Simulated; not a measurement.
**Geometry relaxation, with input and output: RbCd**

System: RbCd (2 atoms in the cell).
Method: DFT, PBE, plane waves, PAW, no spin polarisation.

The structure was built on a prototype by a generator; it need not be a known phase.

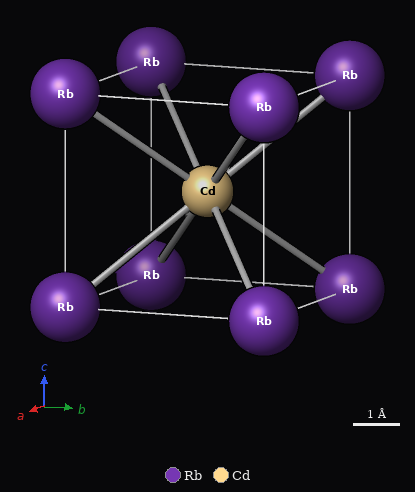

**Figure 1.** The starting structure (ball-and-stick view of the cell of the calculation, seen slightly off an axis). Near neighbours in the crystal (not all of them lie inside the picture): Rb has 8 Cd at 4.10 Å; Cd has 8 Rb at 4.10 Å.

Input
```yaml
crystal:
  lattice:
    - [4.7375526364, 0.0, 0.0]
    - [0.0, 4.7375526364, 0.0]
    - [0.0, 0.0, 4.7375526364]
  atoms:
    - { symbol: Rb, position: [0.0, 0.0, 0.0] }
    - { symbol: Cd, position: [0.5, 0.5, 0.5] }
kpoints:
  mp_grid: { grid: [9, 9, 9] }
scf:
  occupations: { method: fermi_dirac, width: 0.05 }
hamiltonian:
  xc: pbe
  pseudopotentials: { kind: paw }
output:
  forces: true
  stress: true
relax:
  f_tol: 0.005
  max_steps: 50
  cell: {}
basis:
  ecutwfc: "33.1 Ry"
```

Run on 1 thread of Arm Neoverse V1, 24 GiB of memory available, shared host.

Launched with:
```bash
dft run input.yaml --threads 1 --pin off --max-ram 2048MiB --backend cpu --events-out ev --progress --plain --runs-dir out
```

What the program printed
```
Engine: dft, aarch64-unknown-linux-gnu
Pseudopotentials: kind: paw
Pseudopotential: Rb, paw, valence charge 9, recommended cutoff 420 eV (normal), Rb.paw
Pseudopotential: Cd, paw, valence charge 20, recommended cutoff 420 eV (normal), Cd.paw
Functional definition: PBE
  parameter kappa = 0.804
  parameter beta = 0.06672455060314922
  exchange = pbe_x(kappa = kappa, mu = beta*pi^2/3)
  correlation = pbe_c(beta = beta)
Crystal: 2 atoms, lattice volume = 106.332 Å³
Basis set: ecut = 450.3484423711014 eV, 2325 PW (Γ), exchange–correlation on 72×72×72 points (8 copies of the dense FFT grid, shifted against one another)
Bands: 19, of which v1, the nominal top of the filled ones, is band 15 counted from 1 (14 counted from 0)
Symmetry: 48 space group operations
Space group: Pm-3m (ITA 221), of the structure as read, at distance tolerance 4.7e-5 Å
k-points: 35 of 729
Non-local potential: Rb, projectors of the file, l = 0: 3, l = 1: 2, l = 2: 2
Non-local potential: Cd, projectors of the file, l = 0: 3, l = 1: 2, l = 2: 2, l = 3: 1
PAW form: soft (Blöchl's): semilocal exchange-correlation on the pseudo side does not see the compensation charge
PAW one-centre angular grid: Rb, 110 points (default); XC on 64 Gauss nodes
PAW one-centre angular grid: Cd, 590 points (default); XC on 64 Gauss nodes
Initial density: superposition of atomic densities (neutral atoms: chi_scale 0, normalization atom), corrected by the library's trained network
Initial wavefunctions: pseudopotential atomic-orbital guess
Functional: x = pbe(κ = 0.804, μ = 0.2195149727645171), c = pbe(β = 0.06672455060314922)
SCF iter   1: F=—  HF=-11521.715878 eV  |F-HF|=—  |Δ(HF+E_count)|=         —  Δρ=8.36e-4  dr2=1.18e-3  ethr=1.77e-3  ⟨swp⟩=5.9  Hψ=3352  notcnv=0
preconditioner: auto → Kerker (q_TF=auto, 2.197 Å⁻¹)  [metal: Δε(μ)=0.050 eV  Ē_g=11.409 eV  σ=0.050 eV  W_gap=0.24  n_scr=18 (ndim 8)  ℏωp=15.7 eV  f_vac=0.005  D(μ)=1.74/eV (n_scr^D=6)]
SCF iter   2: F=—  HF=-11521.716595 eV  |F-HF|=—  |Δ(HF+E_count)|=   7.17e-4  Δρ=5.28e-4  dr2=6.51e-4  ethr=4.08e-6  ⟨swp⟩=2.7  Hψ=1442  notcnv=0
SCF iter   3: F=—  HF=-11521.716725 eV  |F-HF|=—  |Δ(HF+E_count)|=   1.30e-4  Δρ=2.26e-4  dr2=1.35e-4  ethr=2.25e-6  ⟨swp⟩=2.0  Hψ=711  notcnv=0
SCF iter   4: F=—  HF=-11521.716731 eV  |F-HF|=—  |Δ(HF+E_count)|=   5.28e-6  Δρ=8.96e-5  dr2=1.15e-5  ethr=4.64e-7  ⟨swp⟩=2.0  Hψ=902  notcnv=0
SCF iter   5: F=—  HF=-11521.716736 eV  |F-HF|=—  |Δ(HF+E_count)|=   5.23e-6  Δρ=2.82e-5  dr2=7.48e-7  ethr=3.95e-8  ⟨swp⟩=2.0  Hψ=1132  notcnv=0
SCF iter   6: F=-11521.716736 eV  HF=-11521.716736 eV  |F-HF|=3.11e-8  |Δ(HF+E_count)|=   2.33e-7  Δρ=7.34e-6  dr2=9.25e-8  ethr=3.45e-10  ⟨swp⟩=3.0  Hψ=2831  notcnv=0
SCF 1 converged in 6 iterations: F = -11521.716736 eV  dr2 = 9.25e-8
  greatest PAW one-centre occupation: 1.000 electrons in one spin orbital (limit 2), on the Cd atom at site 1 (counted from 0), in its partial waves of l = 0
relax step   1: F+E_penalty+E_count = -11521.71673611 eV  Δ(F+E_penalty+E_count) = +0.000e0 eV  max|allowed force component| = 4.745e-28 eV/Å  Δτ_max = 0.0000 Å  P = -0.622 GPa  Ω = 106.332 Å³  (6 SCF iters, dr2 threshold 1.00e-7 eV, accepted)
Crystal: 2 atoms, lattice volume = 104.406 Å³
Basis set: ecut = 450.3484423711014 eV, 2301 PW (Γ), exchange–correlation on 72×72×72 points (8 copies of the dense FFT grid, shifted against one another)
Initial density: handed on by an earlier stage of this run
Initial wavefunctions: those handed on with the density
iter 1 solved again at ethr=1.54e-6 eV; its pass at ethr=3.10e-3 eV (dr2=4.46e-4 eV) is discarded
SCF iter   1: F=—  HF=-11521.724065 eV  |F-HF|=—  |Δ(HF+E_count)|=         —  Δρ=4.09e-4  dr2=4.62e-4  ethr=1.54e-6  ⟨swp⟩=1.5  Hψ=3952  notcnv=0
preconditioner: auto → Kerker (q_TF=auto, 2.204 Å⁻¹)  [metal: Δε(μ)=0.054 eV  Ē_g=11.403 eV  σ=0.050 eV  W_gap=0.26  n_scr=18 (ndim 8)  ℏωp=15.8 eV  f_vac=0.000  D(μ)=1.73/eV (n_scr^D=6)]
SCF iter   2: F=—  HF=-11521.723965 eV  |F-HF|=—  |Δ(HF+E_count)|=   1.01e-4  Δρ=2.17e-4  dr2=1.73e-4  ethr=1.54e-6  ⟨swp⟩=2.4  Hψ=883  notcnv=0
SCF iter   3: F=—  HF=-11521.723919 eV  |F-HF|=—  |Δ(HF+E_count)|=   4.62e-5  Δρ=9.37e-5  dr2=3.91e-5  ethr=5.95e-7  ⟨swp⟩=2.0  Hψ=713  notcnv=0
SCF iter   4: F=—  HF=-11521.723902 eV  |F-HF|=—  |Δ(HF+E_count)|=   1.62e-5  Δρ=3.98e-5  dr2=3.38e-6  ethr=1.35e-7  ⟨swp⟩=2.0  Hψ=889  notcnv=0
SCF iter   5: F=—  HF=-11521.723902 eV  |F-HF|=—  |Δ(HF+E_count)|=   5.43e-7  Δρ=1.61e-5  dr2=3.28e-7  ethr=1.17e-8  ⟨swp⟩=2.0  Hψ=887  notcnv=0
SCF iter   6: F=-11521.723902 eV  HF=-11521.723902 eV  |F-HF|=8.87e-9  |Δ(HF+E_count)|=   7.67e-8  Δρ=4.47e-6  dr2=2.53e-8  ethr=6.90e-10  ⟨swp⟩=4.9  Hψ=2236  notcnv=0
SCF 2 converged in 6 iterations: F = -11521.723902 eV  dr2 = 2.53e-8
relax step   2: F+E_penalty+E_count = -11521.72390186 eV  Δ(F+E_penalty+E_count) = -7.166e-3 eV  max|allowed force component| = 5.187e-29 eV/Å  Δτ_max = 0.0000 Å  P = -0.544 GPa  Ω = 104.406 Å³  energy of the carried Pulay correction = +1.521e-4 eV  (6 SCF iters, dr2 threshold 2.00e-7 eV, accepted)
Crystal: 2 atoms, lattice volume = 92.684 Å³
Basis set: ecut = 450.3484423711014 eV, 2007 PW (Γ), exchange–correlation on 72×72×72 points (8 copies of the dense FFT grid, shifted against one another)
iter 1 solved again at ethr=5.31e-5 eV; its pass at ethr=3.10e-3 eV (dr2=1.54e-2 eV) is discarded
SCF iter   1: F=—  HF=-11521.748212 eV  |F-HF|=—  |Δ(HF+E_count)|=         —  Δρ=2.78e-3  dr2=1.72e-2  ethr=5.31e-5  ⟨swp⟩=1.2  Hψ=4077  notcnv=0
preconditioner: auto → Kerker (q_TF=auto, 2.248 Å⁻¹)  [metal: Δε(μ)=0.089 eV  Ē_g=11.474 eV  σ=0.050 eV  W_gap=0.41  n_scr=18 (ndim 8)  ℏωp=16.8 eV  f_vac=0.000  D(μ)=1.79/eV (n_scr^D=6)]
SCF iter   2: F=—  HF=-11521.743919 eV  |F-HF|=—  |Δ(HF+E_count)|=   4.29e-3  Δρ=1.44e-3  dr2=6.15e-3  ethr=5.31e-5  ⟨swp⟩=2.0  Hψ=804  notcnv=0
SCF iter   3: F=—  HF=-11521.741666 eV  |F-HF|=—  |Δ(HF+E_count)|=   2.25e-3  Δρ=5.73e-4  dr2=1.23e-3  ethr=2.12e-5  ⟨swp⟩=2.0  Hψ=715  notcnv=0
SCF iter   4: F=—  HF=-11521.741171 eV  |F-HF|=—  |Δ(HF+E_count)|=   4.96e-4  Δρ=2.57e-4  dr2=1.11e-4  ethr=4.24e-6  ⟨swp⟩=2.0  Hψ=923  notcnv=0
SCF iter   5: F=—  HF=-11521.741151 eV  |F-HF|=—  |Δ(HF+E_count)|=   2.02e-5  Δρ=1.07e-4  dr2=1.13e-5  ethr=3.84e-7  ⟨swp⟩=2.1  Hψ=1008  notcnv=0
SCF iter   6: F=—  HF=-11521.741152 eV  |F-HF|=—  |Δ(HF+E_count)|=   1.57e-6  Δρ=2.88e-5  dr2=9.76e-7  ethr=3.91e-8  ⟨swp⟩=2.8  Hψ=1161  notcnv=0
SCF iter   7: F=-11521.741153 eV  HF=-11521.741152 eV  |F-HF|=5.41e-8  |Δ(HF+E_count)|=   3.77e-7  Δρ=5.58e-6  dr2=3.54e-8  ethr=6.90e-10  ⟨swp⟩=4.8  Hψ=2228  notcnv=0
SCF 3 converged in 7 iterations: F = -11521.741153 eV  dr2 = 3.54e-8
relax step   3: F+E_penalty+E_count = -11521.74115254 eV  Δ(F+E_penalty+E_count) = -1.725e-2 eV  max|allowed force component| = 1.260e-29 eV/Å  Δτ_max = 0.0000 Å  P = +0.183 GPa  Ω = 92.684 Å³  energy of the carried Pulay correction = +1.190e-3 eV  (7 SCF iters, dr2 threshold 2.00e-7 eV, accepted)
Crystal: 2 atoms, lattice volume = 95.377 Å³
Basis set: ecut = 450.3484423711014 eV, 2103 PW (Γ), exchange–correlation on 72×72×72 points (8 copies of the dense FFT grid, shifted against one another)
iter 1 solved again at ethr=3.22e-6 eV; its pass at ethr=3.10e-3 eV (dr2=9.33e-4 eV) is discarded
SCF iter   1: F=—  HF=-11521.742568 eV  |F-HF|=—  |Δ(HF+E_count)|=         —  Δρ=6.80e-4  dr2=1.07e-3  ethr=3.22e-6  ⟨swp⟩=1.2  Hψ=3979  notcnv=0
preconditioner: auto → Kerker (q_TF=auto, 2.237 Å⁻¹)  [metal: Δε(μ)=0.084 eV  Ē_g=11.561 eV  σ=0.050 eV  W_gap=0.38  n_scr=18 (ndim 8)  ℏωp=16.6 eV  f_vac=0.000  D(μ)=1.78/eV (n_scr^D=6)]
SCF iter   2: F=—  HF=-11521.742312 eV  |F-HF|=—  |Δ(HF+E_count)|=   2.56e-4  Δρ=3.54e-4  dr2=3.83e-4  ethr=3.22e-6  ⟨swp⟩=2.3  Hψ=844  notcnv=0
SCF iter   3: F=—  HF=-11521.742173 eV  |F-HF|=—  |Δ(HF+E_count)|=   1.39e-4  Δρ=1.40e-4  dr2=7.57e-5  ethr=1.32e-6  ⟨swp⟩=2.0  Hψ=715  notcnv=0
SCF iter   4: F=—  HF=-11521.742134 eV  |F-HF|=—  |Δ(HF+E_count)|=   3.96e-5  Δρ=6.30e-5  dr2=6.93e-6  ethr=2.61e-7  ⟨swp⟩=2.0  Hψ=888  notcnv=0
SCF iter   5: F=—  HF=-11521.742132 eV  |F-HF|=—  |Δ(HF+E_count)|=   1.24e-6  Δρ=2.77e-5  dr2=8.01e-7  ethr=2.39e-8  ⟨swp⟩=2.4  Hψ=1063  notcnv=0
SCF iter   6: F=—  HF=-11521.742132 eV  |F-HF|=—  |Δ(HF+E_count)|=   7.18e-8  Δρ=8.51e-6  dr2=8.74e-8  ethr=2.76e-9  ⟨swp⟩=3.0  Hψ=1248  notcnv=0
SCF iter   7: F=-11521.742132 eV  HF=-11521.742132 eV  |F-HF|=3.96e-9  |Δ(HF+E_count)|=   1.68e-8  Δρ=1.50e-6  dr2=2.86e-9  ethr=2.88e-10  ⟨swp⟩=4.0  Hψ=2021  notcnv=0
SCF 4 converged in 7 iterations: F = -11521.742132 eV  dr2 = 2.86e-9
relax step   4: F+E_penalty+E_count = -11521.74213238 eV  Δ(F+E_penalty+E_count) = -9.798e-4 eV  max|allowed force component| = 1.352e-28 eV/Å  Δτ_max = 0.0000 Å  P = -0.030 GPa  Ω = 95.377 Å³  energy of the carried Pulay correction = +9.328e-4 eV  (7 SCF iters, dr2 threshold 8.35e-8 eV, accepted)
Basis set: ecut = 450.3484423711014 eV, 2103 PW (Γ), exchange–correlation on 64×64×64 points (8 copies of the dense FFT grid, shifted against one another)
Initial wavefunctions: pseudopotential atomic-orbital guess (no wavefunctions were taken with the density)
iter 1 solved again at ethr=1.54e-8 eV; its pass at ethr=3.10e-3 eV (dr2=4.47e-6 eV) is discarded
SCF iter   1: F=—  HF=-11521.741442 eV  |F-HF|=—  |Δ(HF+E_count)|=         —  Δρ=1.16e-4  dr2=1.81e-6  ethr=1.54e-8  ⟨swp⟩=4.3  Hψ=5796  notcnv=0
preconditioner: auto → Kerker (q_TF=auto, 2.237 Å⁻¹)  [metal: Δε(μ)=0.083 eV  Ē_g=11.536 eV  σ=0.050 eV  W_gap=0.38  n_scr=18 (ndim 8)  ℏωp=16.6 eV  f_vac=0.000  D(μ)=1.77/eV (n_scr^D=6)]
SCF iter   2: F=—  HF=-11521.741445 eV  |F-HF|=—  |Δ(HF+E_count)|=   2.98e-6  Δρ=5.66e-5  dr2=5.32e-7  ethr=6.24e-9  ⟨swp⟩=2.0  Hψ=1093  notcnv=0
SCF iter   3: F=—  HF=-11521.741446 eV  |F-HF|=—  |Δ(HF+E_count)|=   8.07e-7  Δρ=1.44e-5  dr2=3.74e-8  ethr=1.83e-9  ⟨swp⟩=3.0  Hψ=891  notcnv=0
SCF iter   4: F=—  HF=-11521.741446 eV  |F-HF|=—  |Δ(HF+E_count)|=   4.50e-8  Δρ=1.15e-6  dr2=5.89e-10  ethr=1.29e-10  ⟨swp⟩=2.0  Hψ=890  notcnv=0
SCF iter   5: F=—  HF=-11521.741446 eV  |F-HF|=—  |Δ(HF+E_count)|=  6.71e-10  Δρ=1.55e-7  dr2=3.75e-11  ethr=2.03e-12  ⟨swp⟩=2.0  Hψ=1170  notcnv=0
SCF iter   6: F=-11521.741446 eV  HF=-11521.741446 eV  |F-HF|=1.82e-12  |Δ(HF+E_count)|=  2.91e-11  Δρ=5.25e-8  dr2=4.11e-12  ethr=1.00e-12  ⟨swp⟩=6.0  Hψ=2729  notcnv=0
SCF 5 converged in 6 iterations: F = -11521.741446 eV  dr2 = 4.11e-12
relax step   5: F+E_penalty+E_count = -11521.74144619 eV  Δ(F+E_penalty+E_count) = +6.862e-4 eV  max|allowed force component| = 1.696e-29 eV/Å  Δτ_max = 0.0000 Å  P = -0.038 GPa  Ω = 95.377 Å³  stress off target by 3.82e-2 GPa  SCF on the basis re-selected at this cell (its energy is not comparable with the rows above)  (6 SCF iters)
```

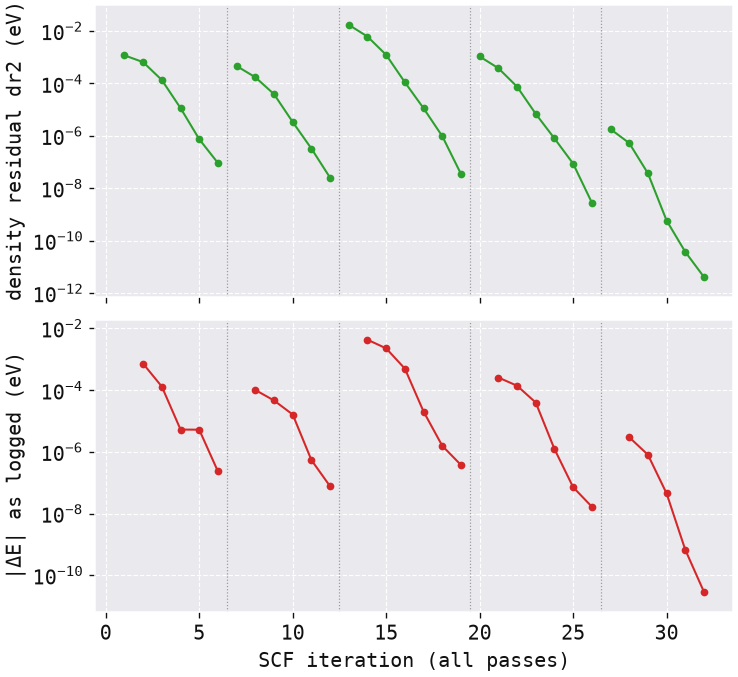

**Figure 2.** Convergence of the self-consistent field: density residual dr2 and size of the energy change against the SCF iteration. The dotted lines part the SCF passes of the relaxation: geometry steps, rejected trials and re-solves on a re-selected basis. The 5 passes take 6 to 7 iterations each, 32 in all.

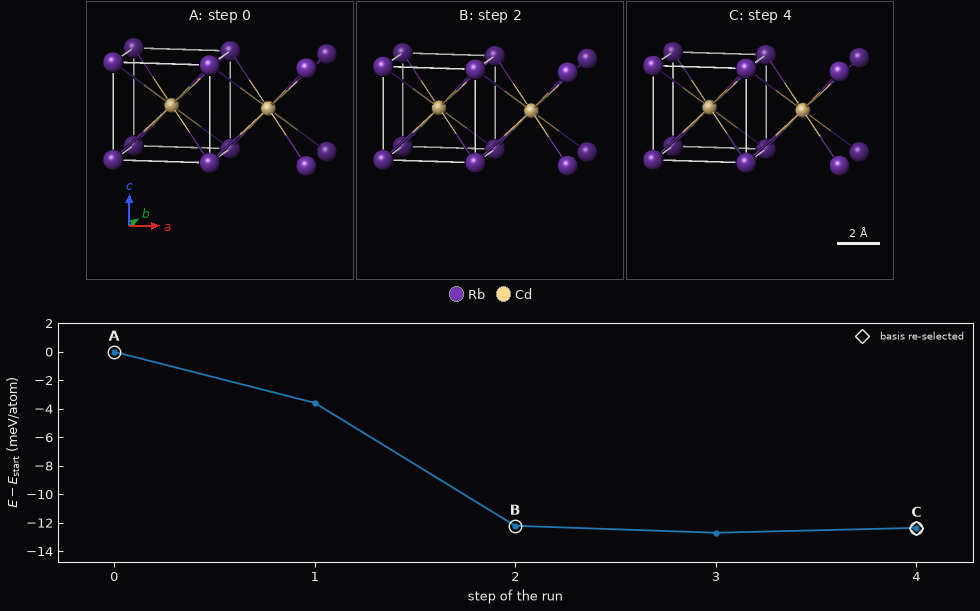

**Figure 3.** Frames of the relaxation (ball-and-stick view of the cell of the calculation, repeated 2 × 1 × 1, seen slightly off an axis) above the curves, on which the letters mark them (the first geometry is step 0 here and step 1 in the log).

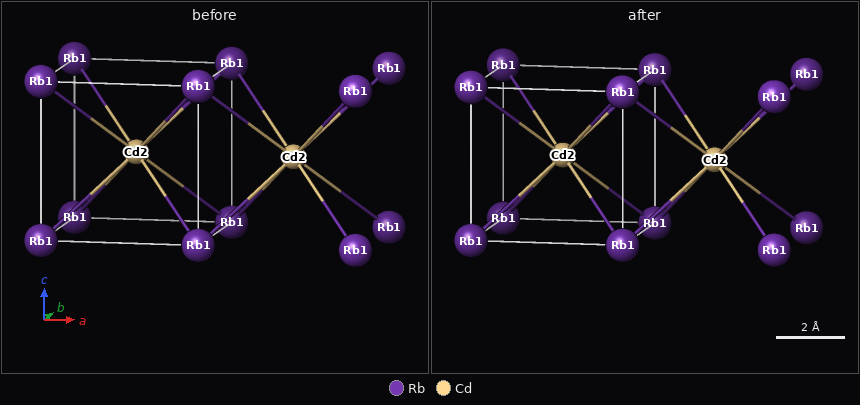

**Figure 4.** Before (left) and after (right) the relaxation, at one scale (ball-and-stick view of the cell of the calculation, repeated 2 × 1 × 1, seen slightly off an axis). After 3 geometry steps the energy has fallen by 12.7 meV per atom. All forces vanish by symmetry, so only the cell relaxes. Pressure: −0.62 GPa at the start and −0.04 GPa at the end. The atoms keep their places relative to the cell (all moves are under 0.005 Å). The volume changes by −10.3 %, with a = b = c 4.738 → 4.569 Å (−3.6 %). Distances before and after: Rb1–Cd2 4.103 → 3.957 Å. The space group stays Pm-3m (No. 221). A last SCF at the same geometry on a re-selected plane-wave basis shifts the energy by +0.3 meV per atom. (Atoms are counted from 1 in the order of the input.)

```
basis re-selected at this cell: Δ(F+E_penalty+E_count) = +6.862e-4 eV, ΔP = -0.008 GPa vs the last step (what re-selecting the basis moved, of the pressure what is left beyond the Pulay correction that the steps carried, after the strain that the cell walked since its last selection, with what the two solves' SCF thresholds leave and, on support functions, any second-order correction that the steps lacked; it is no measure of the basis error at this ecutwfc). The dense FFT grid was sized anew with the basis: this SCF ran on 32×32×32 points, the steps before it on 36×36×36, so part of this shift can come from that change (see relax.cell in the input reference). This SCF's stress stands 3.82e-2 GPa from its target on what of the cell is left free (relax.cell.stress_tol is 5.00e-2 GPa) and its largest allowed force component is 1.70e-29 eV/Å (relax.f_tol is 5.00e-3 eV/Å): within both
SCF converged after 6 iterations
Free energy (F): -11521.741446 eV
Harris-Foulkes:  -11521.741446 eV  (|F-HF|=1.82e-12)
Internal energy: -11521.726897 eV  (E = F + TS)
E sigma→0 (E₀):  -11521.734172 eV
Entropy (-TS):   -0.014549 eV (-7.274 meV/atom)
Fermi energy:    5.230467 eV
--- Per-component energies (eV) ---
  E_band       = -665.191401
  E_kinetic    = 696.859077
  E_local      = -4989.144073  (includes V_loc(G=0)·N_el)
  E_nonlocal   = 205.034599
  E_hartree    = 2177.719957
  E_xc         = -306.079906
  E_vxc        = -356.740569  (∫ρ·V_xc dr)
  E_paw        = -6700.594369  (= ΣΔE_a)
  E_vpaw       = -576.640450  (= ΣTr[D̂ρ^β])
  E_aug_tail   = 0.000007  (compensation charges beyond the density's cutoff)
  E_ewald      = -2605.522188
  E_smearing   = -0.014549  (= −TS)
  E_closure    = -0.000000  (closes the sum)
  Σ components = -11521.741446   (vs F -11521.741446, Δ=0.00e0)
--- Forces (eV/Å), atoms counted from 1 ---
  atom   1  Rb    -0.00000000     0.00000000     0.00000000
  atom   2  Cd     0.00000000     0.00000000     0.00000000
  max |Σ_I F_I| component: 3.42e-29 eV/Å
--- Stress (GPa, compression-positive) ---
       -0.038236      -0.000000      -0.000000
        0.000000      -0.038236       0.000000
       -0.000000       0.000000      -0.038236
  P = ⅓ Tr σ = -0.0382 GPa (-0.382 kbar)
--- Relaxed structure (4 steps of the walk, 4 accepted, 1 SCFs on fresh bases) ---
  F+E_penalty+E_count = -11521.74144619 eV   max|allowed force component| = 1.696e-29 eV/Å   (the final SCF, on the basis selected at the relaxed cell)
  cell:  # Å, volume = 95.3771 Å³
    - [4.568931951563757, -2.5518571763130875e-33, -2.1185229388259594e-33]
    - [-1.1395085504291143e-33, 4.568931951563757, 1.925929944387236e-34]
    - [-5.135813185032629e-34, 1.925929944387236e-34, 4.568931951563757]
  atoms:
    - { symbol: Rb, position: [3.980549775270273e-35, -2.1173137050686442e-35, 2.540776446445697e-36] }
    - { symbol: Cd, position: [0.49999999999999994, 0.49999999999999994, 0.49999999999999994] }
```

Trajectory as extended XYZ (Å, eV, eV/Å), 5 frames, from step=1 to step=5
```
2
Lattice="4.7376 0.0000 0.0000 0.0000 4.7376 0.0000 0.0000 0.0000 4.7376" Properties=species:S:1:pos:R:3:forces:R:3 step=1 energy=-11521.71674 pressure_GPa=-0.62
Rb    0.0000    0.0000    0.0000    0.0000   0.0000   0.0000
Cd    2.3688    2.3688    2.3688    0.0000   0.0000   0.0000
2
Lattice="4.7088 0.0000 0.0000 0.0000 4.7088 0.0000 0.0000 0.0000 4.7088" Properties=species:S:1:pos:R:3:forces:R:3 step=2 energy=-11521.72390 pressure_GPa=-0.54
Rb    0.0000    0.0000    0.0000    0.0000   0.0000   0.0000
Cd    2.3544    2.3544    2.3544    0.0000   0.0000   0.0000
2
Lattice="4.5255 0.0000 0.0000 0.0000 4.5255 0.0000 0.0000 0.0000 4.5255" Properties=species:S:1:pos:R:3:forces:R:3 step=3 energy=-11521.74115 pressure_GPa=0.18
Rb    0.0000    0.0000    0.0000    0.0000   0.0000   0.0000
Cd    2.2628    2.2628    2.2628    0.0000   0.0000   0.0000
2
Lattice="4.5689 0.0000 0.0000 0.0000 4.5689 0.0000 0.0000 0.0000 4.5689" Properties=species:S:1:pos:R:3:forces:R:3 step=4 energy=-11521.74213 pressure_GPa=-0.03
Rb    0.0000    0.0000    0.0000    0.0000   0.0000   0.0000
Cd    2.2845    2.2845    2.2845    0.0000   0.0000   0.0000
2
Lattice="4.5689 0.0000 0.0000 0.0000 4.5689 0.0000 0.0000 0.0000 4.5689" Properties=species:S:1:pos:R:3:forces:R:3 step=5 energy=-11521.74145 pressure_GPa=-0.04
Rb    0.0000    0.0000    0.0000    0.0000   0.0000   0.0000
Cd    2.2845    2.2845    2.2845    0.0000   0.0000   0.0000
```

Results in brief

```json
{"quantity": "outcome", "value": "converged"}
{"quantity": "space group (tolerance 0.01 Å)", "value": "Pm-3m (221)"}
{"quantity": "electrons treated", "value": "29"}
{"quantity": "free energy", "value": "−11521.7414 eV"}
{"quantity": "Fermi energy", "value": "5.230 eV"}
{"quantity": "pressure", "value": "−0.04 GPa"}
{"quantity": "final volume", "value": "95.38 Å³"}
{"quantity": "largest force (length of the vector) at the end", "value": "under 0.001 eV/Å"}
{"quantity": "final cell", "value": "a = 4.569 Å, b = 4.569 Å, c = 4.569 Å, α = 90.00°, β = 90.00°, γ = 90.00°"}
{"quantity": "wall time", "value": "18 s"}
{"quantity": "peak memory", "value": "0.39 GiB"}
```

Remarks

Settings chosen away from the usual ones: basis.ecutwfc = "33.1 Ry".
